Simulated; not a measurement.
# Quasiparticle gap of PtS2 (1T monolayer), part 2 of 2

Wanted: the fundamental gap of PtS2 (1T monolayer) with a many-body correction, and what it costs.

PBE, then G0W0 on it, plane waves, PAW. Known limits of the many-body steps: not at the basis limit; coarse mesh for a sheet; no spin polarisation; d states lean on the start; no spin-orbit coupling.

So far. Step 2 (The PBE band structure): The gap is indirect, with the least direct gap 0.12 eV higher. Step 3 (The quasiparticle correction): The gap on the mesh goes from 2.08 eV to 3.11 eV, a correction of +1.02 eV. Between the two edge states, bare exchange in place of the xc potential would open the gap by 6.06 eV, and correlation takes back 5.04 eV. The start differs from the 1.82 eV found before because this mesh misses an edge.

**3. The quasiparticle correction (continued)**

Level of this step: G0W0 on PBE, plane waves, PAW.

Limits: finite bands, cutoff and mesh; coarse mesh for a sheet; no spin polarisation; d states lean on the start; no spin-orbit coupling. v1 is the top filled band, c1 the lowest empty one. Levels before and after the correction, in eV, zero at the valence-band top of each column:

|  | conduction bottom | valence top |
| --- | --- | --- |
| Kohn-Sham | 2.08 | 0.00 |
| G0W0 | 3.11 | 0.00 |

|  | level | occupation | energy (eV) |
| --- | --- | --- | --- |
| Kohn-Sham | (0 0.167 0) v2 | 2 | -0.162 |
| Kohn-Sham | (0 0.167 0) v1 | 2 | -0.007 |
| Kohn-Sham | (0 0.167 0) c1 | 0 | 2.082 |
| Kohn-Sham | (0 0.167 0) c2 | 0 | 2.919 |
| Kohn-Sham | (0.167 0.167 0) v2 | 2 | -0.452 |
| Kohn-Sham | (0.167 0.167 0) v1 | 2 | 0.000 |
| Kohn-Sham | (0.167 0.167 0) c1 | 0 | 2.111 |
| Kohn-Sham | (0.167 0.167 0) c2 | 0 | 2.226 |
| G0W0 | (0 0.167 0) v2 | 2 | -0.108 |
| G0W0 | (0 0.167 0) v1 | 2 | -0.015 |
| G0W0 | (0 0.167 0) c1 | 0 | 3.106 |
| G0W0 | (0 0.167 0) c2 | 0 | 4.026 |
| G0W0 | (0.167 0.167 0) v2 | 2 | -0.473 |
| G0W0 | (0.167 0.167 0) v1 | 2 | 0.000 |
| G0W0 | (0.167 0.167 0) c1 | 0 | 3.139 |
| G0W0 | (0.167 0.167 0) c2 | 0 | 3.298 |

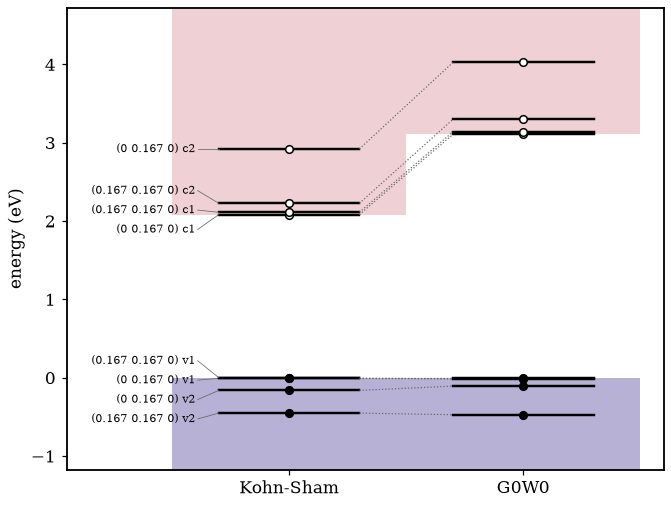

Levels before and after the correction. Shaded: valence and conduction bands. Filled marks are occupied levels, open marks empty ones.

How the two edges are built up, in eV (the quasiparticle level is the starting level plus Σx plus Σc less Vxc):

| run | edge | start | Σx | Σc | Vxc | Z | QP |
| --- | --- | --- | --- | --- | --- | --- | --- |
| G0W0 | valence top | -6.36 | -20.77 | 2.40 | -18.15 | 0.72 | -6.59 |
| G0W0 | conduction bottom | -4.28 | -16.24 | -2.64 | -19.68 | 0.73 | -3.48 |

**4. What spin-orbit coupling does to the gap**

Spin-orbit coupling can split or shift the edges; a non-collinear run measures by how much.

This step: DFT, PBE with spin-orbit coupling, plane waves, PAW.

input.yaml

```yaml
crystal:
  lattice:
    - [3.5414133322, 0.0, 0.0]
    - [-1.7707066661, 3.066953911, 0.0]
    - [0.0, 0.0, 28.2]
  atoms:
    - { symbol: Pt, position: [0.0, 0.0, 0.5] }
    - { symbol: S, position: [0.3333333333, 0.6666666667, 0.5440360165] }
    - { symbol: S, position: [0.6666666667, 0.3333333333, 0.4559639835] }
  periodic: [true, true, false]
kpoints:
  mp_grid: { grid: [6, 6, 1] }
  band_path:
    path:
      - [0.0, 0.0, 0.0]
      - [0.5, 0.0, 0.0]
      - [0.3333333333, 0.3333333333, 0.0]
      - [0.15, 0.0, 0.0]
      - [0.25, 0.0, 0.0]
      - [0.2, 0.0, 0.0]
    npoints: 1
hamiltonian:
  xc: pbe
scf:
  occupations: { method: fixed }
  n_extra_bands: 10
magnetization:
  noncollinear: true
  spin_orbit: true
output:
  eigenvalues: true
  write_density: true
  write_potential: true
  elf: true
  volumetric_format: npy
```

Started as:

```bash
dft run input.yaml --threads 4 --pin off --max-ram 17510MiB --backend cpu --events-out ev --progress --plain --runs-dir out
```

Numbers of over 12 decimals in the logs are rounded to 6 here.

Log:

```text
[...]
non-collinear run that drives no moment, with spin-orbit: no starting moment large enough to seed its density (crystal.atoms[].spin), no starting occupations that ask for one, no magnetisation constraint and no magnetic field, so the semilocal B_xc is pinned to zero
Crystal: 3 atoms, lattice volume = 306.290 Å³
Basis set: ecut = 420 eV, 5945 PW (Γ)
Bands: 40, of which v1, the nominal top of the filled ones, is band 30 counted from 1 (29 counted from 0)
Symmetry: 12 space group operations + 12 with time reversal
[...]
k-points: 7 of 36
Projection manifold: j_resolved (fully-relativistic pseudo-atomic orbitals)
[...]
SCF iter   1: F=—  HF=-14364.256775 eV  |F-HF|=—  |Δ(HF+E_count)|=         —  Δρ=4.48e-2  dr2=7.23e0  dr2_m=0.00e0 (ungated)  ethr=3.10e-3  |M|=0.00e0 ∫|m|=0.00e0 μB  |m|>n=0.0e0 m-floor=0.0e0 τ_xc=0.0e0  β_m=0.30  ⟨swp⟩=7.1  Hψ=742  notcnv=0  defer=42
[...]
SCF iter   9: F=-14362.899735 eV  HF=-14362.899735 eV  |F-HF|=1.10e-9  |Δ(HF+E_count)|=   1.84e-8  Δρ=5.27e-7  dr2=1.55e-9  dr2_m=0.00e0 (ungated)  ethr=3.33e-10  |M|=0.00e0 ∫|m|=0.00e0 μB  |m|>n=0.0e0 m-floor=0.0e0 τ_xc=0.0e0  ⟨swp⟩=30.1  Hψ=1266  notcnv=0
SCF 1 converged in 9 iterations: F = -14362.899735 eV  dr2 = 1.55e-9
[...]
SCF converged after 9 iterations
Magnetization: |M| = 0.0000 μB,  M = (+0.0000, +0.0000, +0.0000) μB
Absolute magnetization: 0.0000 μB (∫|m|)
  site 0: m = (+0.0000, +0.0000, +0.0000) μB, |m| = 0.0000 μB  (R = 0.99 Å)
  site 1: m = (+0.0000, +0.0000, +0.0000) μB, |m| = 0.0000 μB  (R = 0.99 Å)
  site 2: m = (+0.0000, +0.0000, +0.0000) μB, |m| = 0.0000 μB  (R = 0.99 Å)
Free energy (F): -14362.899735 eV
[...]
Internal energy: -14362.899735 eV  (E = F + TS)
E sigma→0 (E₀):  -14362.899735 eV
Fermi energy:    -6.290157 eV
[...]
--- Band table (eV; the first three rows and the last of 7) ---
  k-point 0: bands = [... 26 lower, -6.7215, -6.7215, -6.5085, -6.5085, -3.2293, -3.2293, -2.9747, -2.9747, ... 6 higher]
  k-point 1: bands = [... 26 lower, -6.5746, -6.5746, -6.2902, -6.2902, -4.2699, -4.2699, -3.4267, -3.4267, ... 6 higher]
  k-point 2: bands = [... 26 lower, -7.1596, -7.1596, -6.6982, -6.6982, -4.1308, -4.1308, -3.4676, -3.4676, ... 6 higher]
  k-point 6: bands = [... 26 lower, -7.1375, -7.1375, -6.9400, -6.9400, -4.1938, -4.1938, -4.1024, -4.1024, ... 6 higher]
  ° read free of the cell's end (the report's vacuum.weakly_bound_levels)
```

Wall time 9.9 s (4 threads of Arm Neoverse V1, shared host); peak memory 1.1 GiB; 38 s of CPU time.

Numbers from this step:

```yaml
gap: 1.781 eV
valence_top_at: k = (0.150, 0.000, 0.000)
conduction_bottom_at: k = (0.250, 0.000, 0.000)
least_direct_gap: 1.861 eV
cell_height: 28.20 Å
thickness_between_outer_atoms: 2.484 Å
ionisation_potential_top_face: 6.290 eV
electron_affinity_top_face: 4.509 eV
```

The gap stands −0.04 eV against PBE.

With spin-orbit coupling the PBE gap goes from 1.820 eV to 1.781 eV, a change of −0.040 eV, read at the same corners and edge points and on the mesh. Added to the G0W0 gap, 3.106 eV, it gives 3.067 eV.

**5. Results**

```yaml
pbe_gap: 1.82 eV, indirect
g0w0_gap_on_the_mesh: 3.11 eV, from k = (0.167, 0.167, 0.000) to k = (0.000, 0.167, 0.000)
with_the_spin_orbit_change: 3.07 eV
gw_settings: 6×6×1 mesh, 283 empty bands, screening to 55 eV
known_limits: not at the basis limit; coarse mesh for a sheet; no spin polarisation; d states lean on the start
```

What this shows: The starting gap on the GW mesh lies 0.26 eV above that of the first step, which used other files or more points, so the gap over the zone is lower by roughly that much. The correction moves the gap on the mesh from 2.08 eV to 3.11 eV (+1.02 eV): the valence edge shifts by −0.22 eV and the conduction edge by +0.80 eV on the run's own scale; in a sheet such absolute shifts are far from their band limit. Z is 0.72 and 0.73 at the edges, as usual for well-defined quasiparticles. The GW step took 56 s, about 20 times the 2.8 s of the PBE step. The run is at finite bands, cutoff and mesh; with a second rung (129 bands and 30 eV gave 3.09 eV, 298 bands and 55 eV 3.11 eV), a line in one over the bands estimates the limit at 3.12 eV on this mesh. The mesh in the plane is coarse for a sheet; gap and any exciton binding can still move on denser ones. The runs have no spin polarisation. For a closed low-spin shell that is the natural state; where a d or f shell is open it is a constraint, and the gap is then not the crystal's own. With d states at the gap, one-shot GW leans hard on its start.

[Paths, hosts, dates, memory and timing lines, banners, echoed tables and standing remarks are left out of the program output.]

[Logs are printed without paths, hosts, clocks, repeated set-up lines and the standing remarks that a program may print on its own settings, such as how far it seeks lower states.]

[Runs of the session that timed out or met a known fault of the program may be left out.]

[Cells called generated may have been cut or substituted from an entry of the Crystallography Open Database or the Materials Project.]

[Hosts, paths, dates, database ids (printed as entryN), source tags and the programs' standing remarks are cut or masked in the printed files.]
